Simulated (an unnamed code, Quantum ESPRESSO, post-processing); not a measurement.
# 1T-SiS2, layer by layer, part 5 of 7

Aim: screening, gap and ionisation potential of 1T-SiS2 against the number of layers.

Quantum ESPRESSO 7.5; plane-wave DFT, RPBE, GBRV ultrasoft pseudopotentials made under PBE; geometry by the unnamed code with PAW datasets.

So far. Step 7 (Bands along a path, 1 layer: no field): Along this path the valence top lies between Γ and M and the conduction bottom at M. Step 13 (Potential by pp.x, 2 layers): The slope in the vacuum is 0.100 eV/Å for an applied 0.10 V/Å, as it should be.

## 14. Bands along a path, 2 layers: no field

n2.f0.bands.in reads:

```
&control
  prefix = 'n2.f0.bands'
  outdir = './out'
  pseudo_dir = './pseudo'
  calculation = 'bands'
  tefield = .true.
  dipfield = .true.
/
&system
  ibrav = 0
  nat = 6
  ntyp = 2
  ecutwfc = 40
  ecutrho = 200
  input_dft = 'rpbe'
  occupations = 'smearing'
  smearing = 'fd'
  degauss = 0.004
  edir = 3
  emaxpos = 0.97
  eopreg = 0.04
  eamp = 0.0
  nbnd = 20
/
&electrons
  conv_thr = 1e-07
  mixing_beta = 0.4
  electron_maxstep = 120
  mixing_mode = 'local-TF'
/
ATOMIC_SPECIES
  S   32.0600  s_pbe_v1.4.uspp.F.UPF
  Si  28.0850  si_pbe_v1.uspp.F.UPF
CELL_PARAMETERS angstrom
  3.27012317570822 0.00000000000000 0.00000000000000
  -1.63506158785411 2.83200974366756 -0.00000000000000
  0.00000000000000 -0.00000000000000 23.87770876400000
ATOMIC_POSITIONS crystal
  S   0.666666666667 0.333333333333 0.323693984844
  Si  -0.000000000000 -0.000000000000 0.379197583078
  S   0.333333333333 0.666666666667 0.434611342065
  S   0.666666666667 0.333333333333 0.565388707610
  Si  0.000000000000 -0.000000000000 0.620802311698
  S   0.333333333333 0.666666666667 0.676306070704
K_POINTS crystal_b
4
  0.0000000000 0.0000000000 0.0000000000 12
  0.5000000000 0.0000000000 0.0000000000 12
  0.3333333333 0.3333333333 0.0000000000 12
  0.0000000000 0.0000000000 0.0000000000 1
```

Run with:

```console
cp -r out/n2.f0.save out/n2.f0.bands.save
cp out/n2.f0.xml out/n2.f0.bands.xml
OMP_NUM_THREADS=1 mpirun -n 4 pw.x -nk 4 -in n2.f0.bands.in > n2.f0.bands.out
```

What it wrote:

```text
[banner, memory and clock lines left out]
Program PWSCF v.7.5 starts

          URL

     Presently no symmetry can be used with electric field

     IMPORTANT: XC functional enforced from input :
     Exchange-correlation= RPBE
                           (   1   4  44   4   0   0   0)
     Any further DFT definition will be discarded
     Please, verify this is what you really want

     Atomic positions and unit cell read from directory:
     ./out/n2.f0.bands.save/

     G-vector sticks info

     bravais-lattice index     =            0
     lattice parameter (alat)  =       6.1796  a.u.
     unit-cell volume          =    1492.2724 (a.u.)^3
     number of atoms/cell      =            6
     number of atomic types    =            2
     number of electrons       =        32.00
     number of Kohn-Sham states=           20
     kinetic-energy cutoff     =      40.0000  Ry
     charge density cutoff     =     200.0000  Ry
     Exchange-correlation= RPBE
                           (   1   4  44   4   0   0   0)

     celldm(1)=   6.179637  celldm(2)=   0.000000  celldm(3)=   0.000000
     celldm(4)=   0.000000  celldm(5)=   0.000000  celldm(6)=   0.000000

     crystal axes: (cart. coord. in units of alat)
               a(1) = (   1.000000   0.000000   0.000000 )
               a(2) = (  -0.500000   0.866025  -0.000000 )
               a(3) = (   0.000000  -0.000000   7.301777 )

     reciprocal axes: (cart. coord. in units 2 pi/alat)
               b(1) = (  1.000000  0.577350  0.000000 )
               b(2) = ( -0.000000  1.154701  0.000000 )
               b(3) = ( -0.000000  0.000000  0.136953 )

     PseudoPot. # 1 for S  read from file:
     ./pseudo/s_pbe_v1.4.uspp.F.UPF
     Pseudo is Ultrasoft + core correction, Zval =  6.0
     Generated by new atomic code, or converted to UPF format
     Using radial grid of  907 points,  6 beta functions with:
                l(1) =   0
                l(2) =   0
                l(3) =   1
                l(4) =   1
                l(5) =   2
                l(6) =   2
     Q(r) pseudized with  8 coefficients,  rinner =    1.300   1.300   1.300
                                                       1.300   1.300

     PseudoPot. # 2 for Si read from file:
     ./pseudo/si_pbe_v1.uspp.F.UPF
     Pseudo is Ultrasoft + core correction, Zval =  4.0
     Generated by new atomic code, or converted to UPF format
     Using radial grid of  899 points,  6 beta functions with:
                l(1) =   0
                l(2) =   0
                l(3) =   1
                l(4) =   1
                l(5) =   2
                l(6) =   2
     Q(r) pseudized with  8 coefficients,  rinner =    0.900   0.900   0.900
                                                       0.900   0.900

     atomic species   valence    mass     pseudopotential
     S                 6.00    32.06000     S ( 1.00)
     Si                4.00    28.08500     Si( 1.00)

     No symmetry found

   Cartesian axes

     site n.     atom                  positions (alat units)
         1        S      tau(   1) = (   0.5000000   0.2886751   2.3635412  )
         2        Si     tau(   2) = (   0.0000000  -0.0000000   2.7688160  )
         3        S      tau(   3) = (  -0.0000000   0.5773503   3.1734349  )
         4        S      tau(   4) = (   0.5000000   0.2886751   4.1283420  )
         5        Si     tau(   5) = (   0.0000000   0.0000000   4.5329598  )
         6        S      tau(   6) = (  -0.0000000   0.5773503   4.9382358  )

     number of k points=    37  Fermi-Dirac smearing, width (Ry)=  0.0040
                       cart. coord. in units 2pi/alat
        k(    1) = (   0.0000000   0.0000000   0.0000000), wk =   0.0540541
        k(    2) = (   0.0416667   0.0240563   0.0000000), wk =   0.0540541
        k(    3) = (   0.0833333   0.0481125   0.0000000), wk =   0.0540541
        k(    4) = (   0.1250000   0.0721688   0.0000000), wk =   0.0540541
        k(    5) = (   0.1666667   0.0962250   0.0000000), wk =   0.0540541
        k(    6) = (   0.2083333   0.1202813   0.0000000), wk =   0.0540541
        k(    7) = (   0.2500000   0.1443376   0.0000000), wk =   0.0540541
        k(    8) = (   0.2916667   0.1683938   0.0000000), wk =   0.0540541
        k(    9) = (   0.3333333   0.1924501   0.0000000), wk =   0.0540541
        k(   10) = (   0.3750000   0.2165064   0.0000000), wk =   0.0540541
        k(   11) = (   0.4166667   0.2405626   0.0000000), wk =   0.0540541
        k(   12) = (   0.4583333   0.2646189   0.0000000), wk =   0.0540541
        k(   13) = (   0.5000000   0.2886751   0.0000000), wk =   0.0540541
        k(   14) = (   0.4861111   0.3127314   0.0000000), wk =   0.0540541
        k(   15) = (   0.4722222   0.3367877   0.0000000), wk =   0.0540541
        k(   16) = (   0.4583333   0.3608439   0.0000000), wk =   0.0540541
        k(   17) = (   0.4444444   0.3849002   0.0000000), wk =   0.0540541
        k(   18) = (   0.4305556   0.4089564   0.0000000), wk =   0.0540541
        k(   19) = (   0.4166667   0.4330127   0.0000000), wk =   0.0540541
        k(   20) = (   0.4027778   0.4570690   0.0000000), wk =   0.0540541
        k(   21) = (   0.3888889   0.4811252   0.0000000), wk =   0.0540541
        k(   22) = (   0.3750000   0.5051815   0.0000000), wk =   0.0540541
        k(   23) = (   0.3611111   0.5292377   0.0000000), wk =   0.0540541
        k(   24) = (   0.3472222   0.5532940   0.0000000), wk =   0.0540541
        k(   25) = (   0.3333333   0.5773503   0.0000000), wk =   0.0540541
        k(   26) = (   0.3055556   0.5292377   0.0000000), wk =   0.0540541
        k(   27) = (   0.2777778   0.4811252   0.0000000), wk =   0.0540541
        k(   28) = (   0.2500000   0.4330127   0.0000000), wk =   0.0540541
        k(   29) = (   0.2222222   0.3849002   0.0000000), wk =   0.0540541
        k(   30) = (   0.1944444   0.3367877   0.0000000), wk =   0.0540541
        k(   31) = (   0.1666667   0.2886751   0.0000000), wk =   0.0540541
        k(   32) = (   0.1388889   0.2405626   0.0000000), wk =   0.0540541
        k(   33) = (   0.1111111   0.1924501   0.0000000), wk =   0.0540541
        k(   34) = (   0.0833333   0.1443376   0.0000000), wk =   0.0540541
        k(   35) = (   0.0555556   0.0962250   0.0000000), wk =   0.0540541
        k(   36) = (   0.0277778   0.0481125   0.0000000), wk =   0.0540541
        k(   37) = (   0.0000000   0.0000000   0.0000000), wk =   0.0540541

     Dense  grid:    71099 G-vectors     FFT dimensions: (  27,  27, 216)

     Smooth grid:    51169 G-vectors     FFT dimensions: (  25,  25, 192)

     The potential is recalculated from file :
     ./out/n2.f0.bands.save/charge-density

[...]
-2.8090  -2.6207  -2.3710  -2.3341  -1.4027  -0.7380  -0.3979  -0.3207
     2.6626   2.8261   5.3846   5.6208

          k = 0.2917 0.1684 0.0000 (  6375 PWs)   bands (ev):

   -14.3349 -14.2835 -12.2326 -12.1184  -6.3307  -6.2016  -4.9574  -4.7191
    -3.1941  -2.8750  -2.6105  -2.5729  -1.3295  -0.7861  -0.5131  -0.4290
     2.2696   2.4371   5.1838   5.5131

          k = 0.3333 0.1925 0.0000 (  6375 PWs)   bands (ev):

   -13.9847 -13.9350 -12.0902 -11.9935  -6.8654  -6.7711  -5.1932  -5.0418
    -3.3837  -2.9430  -2.8116  -2.7736  -1.2751  -0.8744  -0.6242  -0.5349
     1.9239   2.0846   5.0172   5.3788

          k = 0.3750 0.2165 0.0000 (  6373 PWs)   bands (ev):

   -13.6120 -13.5646 -12.0004 -11.9260  -7.3608  -7.2794  -5.4926  -5.3620
    -3.3701  -2.9711  -2.9326  -2.8770  -1.2500  -1.0028  -0.7201  -0.6270
     1.6418   1.7813   4.9168   5.2515

          k = 0.4167 0.2406 0.0000 (  6378 PWs)   bands (ev):

   -13.2361 -13.1923 -11.9949 -11.9457  -7.7415  -7.6614  -5.7909  -5.6504
    -3.2399  -3.0864  -3.0477  -2.7550  -1.2596  -1.1510  -0.7933  -0.6978
     1.4374   1.5415   4.8796   5.1110

          k = 0.4583 0.2646 0.0000 (  6366 PWs)   bands (ev):

   -12.8990 -12.8593 -12.0813 -12.0543  -7.9731  -7.8897  -6.0039  -5.8562
    -3.1562  -3.1174  -3.0969  -2.6458  -1.3221  -1.2461  -0.8391  -0.7421
     1.3198   1.3813   4.8696   4.9967

          k = 0.5000 0.2887 0.0000 (  6400 PWs)   bands (ev):

   -12.7292 -12.6914 -12.1633 -12.1468  -8.0494  -7.9640  -6.0809  -5.9312
    -3.1795  -3.1407  -3.0341  -2.6022  -1.3717  -1.2659  -0.8546  -0.7572
     1.2863   1.3203   4.8648   4.9568

          k = 0.4861 0.3127 0.0000 (  6380 PWs)   bands (ev):

   -12.7232 -12.6855 -12.1585 -12.1421  -8.0488  -7.9648  -6.0726  -5.9229
    -3.2419  -3.2176  -3.0284  -2.6126  -1.3643  -1.2458  -0.8839  -0.7993
     1.3505   1.3793   4.9160   5.0016

          k = 0.4722 0.3368 0.0000 (  6394 PWs)   bands (ev):

   -12.7051 -12.6678 -12.1445 -12.1282  -8.0476  -7.9677  -6.0479  -5.8981
    -3.4110  -3.4099  -3.0308  -2.6493  -1.3477  -1.2016  -0.9620  -0.9129
     1.5297   1.5468   5.0499   5.1167

          k = 0.4583 0.3608 0.0000 (  6402 PWs)   bands (ev):

   -12.6753 -12.6386 -12.1219 -12.1059  -8.0471  -7.9741  -6.0067  -5.8569
    -3.6719  -3.6489  -3.0492  -2.7235  -1.3336  -1.1940  -1.0619  -1.0366
     1.7889   1.7970   5.2226   5.2415

          k = 0.4444 0.3849 0.0000 (  6398 PWs)   bands (ev):

   -12.6342 -12.5984 -12.0920 -12.0766  -8.0495  -7.9864  -5.9494  -5.7993
    -3.9654  -3.9186  -3.0913  -2.8464  -1.3371  -1.3355  -1.1470  -1.0386
     2.0822   2.0944   5.3379   5.4239

          k = 0.4306 0.4090 0.0000 (  6386 PWs)   bands (ev):

   -12.5825 -12.5479 -12.0569 -12.0423  -8.0578  -8.0072  -5.8761  -5.7258
    -4.2608  -4.1905  -3.1704  -3.0233  -1.5161  -1.3590  -1.1905  -1.0041
     2.3606   2.4014   5.4490   5.6767

          k = 0.4167 0.4330 0.0000 (  6378 PWs)   bands (ev):

   -12.5210 -12.4880 -12.0193 -12.0059  -8.0753  -8.0396  -5.7873  -5.6366
    -4.5358  -4.4424  -3.3004  -3.2497  -1.6593  -1.3819  -1.2060  -0.9750
     2.5801   2.6838   5.6155   5.9668

          k = 0.4028 0.4571 0.0000 (  6364 PWs)   bands (ev):

   -12.4508 -12.4199 -11.9829 -11.9713  -8.1045  -8.0849  -5.6839  -5.5324
    -4.7737  -4.6578  -3.5121  -3.4856  -1.7446  -1.3841  -1.2167  -0.9567
     2.7163   2.9158   5.8417   5.9803

          k = 0.3889 0.4811 0.0000 (  6362 PWs)   bands (ev):

   -12.3734 -12.3452 -11.9527 -11.9435  -8.1459  -8.1421  -5.5671  -5.4142
    -4.9625  -4.8257  -3.7934  -3.7151  -1.7715  -1.3661  -1.2320  -0.9514
     2.7739   3.0843   5.8849   6.0810

          k = 0.3750 0.5052 0.0000 (  6362 PWs)   bands (ev):

   -12.2906 -12.2656 -11.9344 -11.9286  -8.2060  -8.1960  -5.4395  -5.2842
    -5.0952  -4.9405  -4.0768  -3.9686  -1.7512  -1.3447  -1.2456  -0.9609
     2.7778   3.1897   5.8405   6.1570

          k = 0.3611 0.5292 0.0000 (  6386 PWs)   bands (ev):

   -12.2046 -12.1837 -11.9351 -11.9335  -8.2670  -8.2470  -5.3078  -5.1706
    -5.1473  -5.0018  -4.3444  -4.2228  -1.6962  -1.3642  -1.2223  -0.9873
     2.7568   3.2434   5.8523   6.1663

          k = 0.3472 0.5533 0.0000 (  6376 PWs)   bands (ev):

   -12.1182 -12.1024 -11.9649 -11.9613  -8.3126  -8.2869  -5.1932  -5.1914
    -5.0228  -5.0139  -4.5655  -4.4449  -1.6168  -1.4291  -1.1646  -1.0320
     2.7338   3.2627   5.9159   6.1223

          k = 0.3333 0.5774 0.0000 (  6384 PWs)   bands (ev):

   -12.0431 -12.0431 -12.0103 -12.0103  -8.3303  -8.3028  -5.1649  -5.1649
    -4.9847  -4.9847  -4.6622  -4.5491  -1.5207  -1.5207  -1.0951  -1.0951
     2.7240   3.2656   6.0222   6.0222

          k = 0.3056 0.5292 0.0000 (  6378 PWs)   bands (ev):

   -12.2688 -12.2457 -11.8871 -11.8814  -8.2463  -8.2233  -5.4162  -5.2594
    -4.9961  -4.8308  -4.4133  -4.2869  -1.7549  -1.3290  -1.2418  -0.9527
     2.7710   3.2748   5.7284   6.2968

          k = 0.2778 0.4811 0.0000 (  6370 PWs)   bands (ev):

   -12.6266 -12.5922 -11.8093 -11.7828  -7.9886  -7.9731  -5.6308  -5.4946
    -4.7344  -4.6071  -3.9904  -3.8579  -2.0052  -1.5059  -1.0483  -0.8358
     2.9066   3.3249   5.4547   6.0750

          k = 0.2500 0.4330 0.0000 (  6386 PWs)   bands (ev):

   -13.0563 -13.0142 -11.8095 -11.7583  -7.5831  -7.5723  -5.6655  -5.5525
    -4.4362  -4.3934  -3.5145  -3.3779  -2.1841  -1.7105  -0.8290  -0.7716
     3.0948   3.4070   5.2995   5.7765

          k = 0.2222 0.3849 0.0000 (  6374 PWs)   bands (ev):

   -13.5090 -13.4622 -11.8923 -11.8160  -7.0756  -7.0616  -5.4993  -5.4088
    -4.2702  -4.1666  -3.0139  -2.8707  -2.1917  -1.8244  -0.7732  -0.6522
     3.2856   3.4881   5.2925   5.5900

          k = 0.1944 0.3368 0.0000 (  6386 PWs)   bands (ev):

   -13.9501 -13.9004 -12.0420 -11.9433  -6.5278  -6.4906  -5.1452  -5.0724
    -4.2404  -3.9756  -2.5144  -2.3575  -1.9907  -1.7743  -0.8325  -0.5369
     3.4413   3.5460   5.4077   5.5162

          k = 0.1667 0.2887 0.0000 (  6374 PWs)   bands (ev):

   -14.3574 -14.3059 -12.2312 -12.1145  -6.0498  -5.9344  -4.6355  -4.5712
    -4.1578  -3.8269  -2.0540  -1.8649  -1.6487  -1.5507  -0.9160  -0.4860
     3.5612   3.5907   5.5009   5.5337

          k = 0.1389 0.2406 0.0000 (  6366 PWs)   bands (ev):

   -14.7168 -14.6643 -12.4316 -12.3014  -5.7981  -5.5170  -4.0106  -3.9399
    -3.8081  -3.5641  -1.7051  -1.4254  -1.2623  -1.2235  -0.9508  -0.4849
     3.6582   3.6812   5.4495   5.4827

          k = 0.1111 0.1925 0.0000 (  6338 PWs)   bands (ev):

   -15.0193 -14.9662 -12.6204 -12.4806  -5.7785  -5.3309  -3.2984  -3.2157
    -3.1745  -3.0567  -1.5732  -1.0736  -0.9086  -0.8855  -0.8290  -0.5028
     3.7849   3.8423   5.3105   5.3266

          k = 0.0833 0.1443 0.0000 (  6337 PWs)   bands (ev):

   -15.2594 -15.2058 -12.7811 -12.6347  -5.8560  -5.3084  -2.5337  -2.4415
    -2.4216  -2.3661  -1.5848  -0.8569  -0.6477  -0.6111  -0.6055  -0.4867
     3.9768   4.0450   5.1359   5.1744

          k = 0.0556 0.0962 0.0000 (  6383 PWs)   bands (ev):

   -15.4331 -15.3792 -12.9027 -12.7519  -5.9438  -5.3439  -1.9267  -1.6805
    -1.6588  -1.6304  -1.4819  -0.7957  -0.4875  -0.4506  -0.4363  -0.4086
     4.1730   4.1756   4.9715   4.9986

          k = 0.0278 0.0481 0.0000 (  6401 PWs)   bands (ev):

   -15.5381 -15.4842 -12.9782 -12.8250  -6.0059  -5.3805  -1.8271  -1.0303
    -1.0001  -0.9934  -0.9764  -0.7917  -0.4404  -0.4224  -0.3990  -0.3901
     4.0183   4.2114   4.7086   4.7293

          k = 0.0000 0.0000 0.0000 (  6379 PWs)   bands (ev):

   -15.5733 -15.5193 -13.0038 -12.8497  -6.0278  -5.3948  -1.8293  -0.8217
    -0.6344  -0.6344  -0.5979  -0.5979  -0.5330  -0.5330  -0.5244  -0.5244
     3.8668   4.1394   4.5217   4.5494

     XML data file, pseudopotentials, collected wavefunctions

Note: The following floating-point exceptions are signalling: IEEE_UNDERFLOW_FLAG
Note: The following floating-point exceptions are signalling: IEEE_UNDERFLOW_FLAG
Note: The following floating-point exceptions are signalling: IEEE_UNDERFLOW_FLAG
Note: The following floating-point exceptions are signalling: IEEE_UNDERFLOW_FLAG
[key lines of the parts left out:]
Dipole field          0.0000 Ry au,
```

This step gave:

```
dipole along the normal              : 0 e·Å
valence top, on the run's zero       : -0.1500 eV
conduction bottom, on the run's zero : 1.286 eV
gap by band count                    : 1.436 eV
```

Band numbers count within the set of bands kept for display. The electronic bands at the labelled points (eV, zero at the highest filled level of the SCF mesh; v1 is the highest filled band, c1 the lowest empty one):

```tsv
point	v4	v3	v2	v1	c1	c2	c3	c4
Γ	-0.37	-0.37	-0.36	-0.36	4.03	4.30	4.68	4.71
M	-1.21	-1.10	-0.69	-0.60	1.45	1.48	5.03	5.12
K	-1.36	-1.36	-0.93	-0.93	2.89	3.43	6.18	6.18
Γ	-0.37	-0.37	-0.36	-0.36	4.03	4.30	4.68	4.71
```

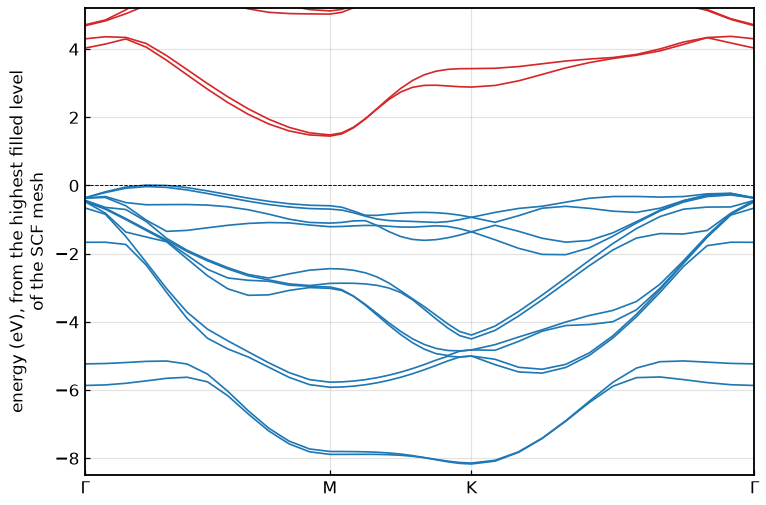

Electronic bands along the path; lines of filled and empty bands in two colours.

Along this path the valence top lies between Γ and M and the conduction bottom at M.

## 15. Polarisability from the dipole between 0 and 0.1 V/A, 2 layers

Read from the output:

- change of slope in the vacuum: 0.09999 eV/Å
- polarisability a cell: 6.770 Å³
- sheet polarisability 4πα/A: 9.186 Å

Change of the potential energy, second field less first against z:

```tsv
z (Å)	change of the potential energy, second field less first (eV)
0.0	-0.366
2.5	-0.484
5.0	-0.234
7.5	-0.0690
10.0	-0.0511
12.5	0.0286
15.0	0.0616
17.5	0.113
20.0	0.348
22.5	0.598
```

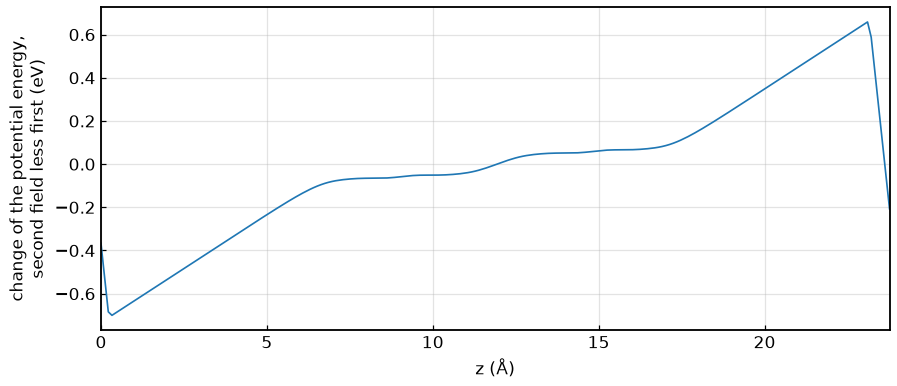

Change of the potential energy, second field less first against z.

(Part 5 of 7 ends here.)

[Logs are printed without paths, hosts, clocks, repeated set-up lines and the standing remarks that a program may print on its own settings, such as how far it seeks lower states.]

[Hosts, paths, dates, database ids (printed as entryN), source tags and the programs' standing remarks are cut or masked in the printed files.]

[Maps of the electrostatic potential energy from the unnamed code leave out the sawtooth potential of an applied field or a dipole correction, so their vacuum need not be flat; planar profiles and work functions include it.]
